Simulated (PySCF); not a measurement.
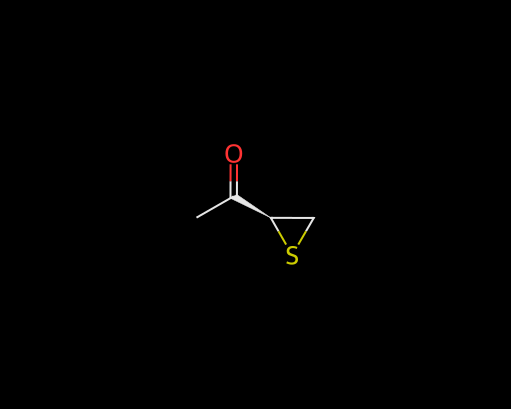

The drawing above gives the connectivity. The geometry was computed by an optimisation with PBE0-D3(BJ)/def2-SVP. No frequency run is at hand to confirm it as a minimum.

Describe the 3D structure.

It has 12 atoms: 4 carbon, 6 hydrogen, 1 oxygen and 1 sulfur (C4H6OS). As SMILES it reads `CC(=O)[C@H]1CS1`. Independent rings (smallest set): 1 of 3 members. Among its groups: ketone, thioether. This geometry has C1 symmetry. Coordination, clear cases only: 1 C tetrahedral; 1 C trigonal planar.

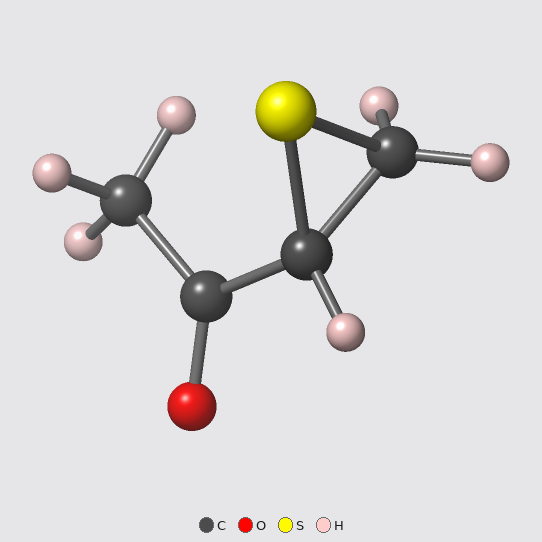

Timing: the PBE0-D3(BJ)/def2-SVP geometry optimisation behind this (12 atoms in its input) took 34 s of wall time on one thread (processor not recorded).
